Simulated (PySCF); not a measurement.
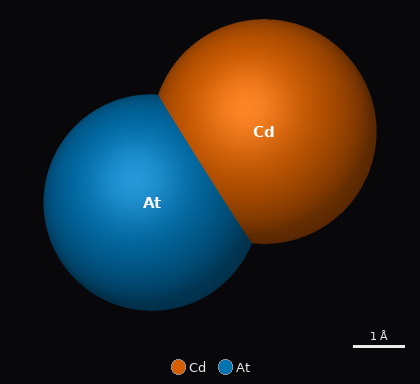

A diatomic species, drawn at its r2SCAN/def2-SVP bond length. State: charge +1, singlet. Program: PySCF 2.14.0; Cd def2-SVP with ECP28, At def2-SVP with ECP60; scalar-relativistic core potentials.

Give the equilibrium distance, the harmonic wavenumber and the dissociation energy to ground-configuration atoms with CCSD(T)/def2-SVP; CCSD/def2-SVP; HF/def2-SVP; PBE/def2-SVP; PBE0/def2-SVP; r2SCAN/def2-SVP.

The species is CdAt(+).

```tsv
level	r_e (Å)	ω_e (cm⁻¹)	D_e (eV)
CCSD(T)/def2-SVP	2.678	183	1.73
CCSD/def2-SVP	2.675	186	1.61
HF/def2-SVP	2.683	190	0.63
PBE/def2-SVP	2.682	176	2.13
PBE0/def2-SVP	2.658	186	1.87
r2SCAN/def2-SVP	2.654	186	1.92
```
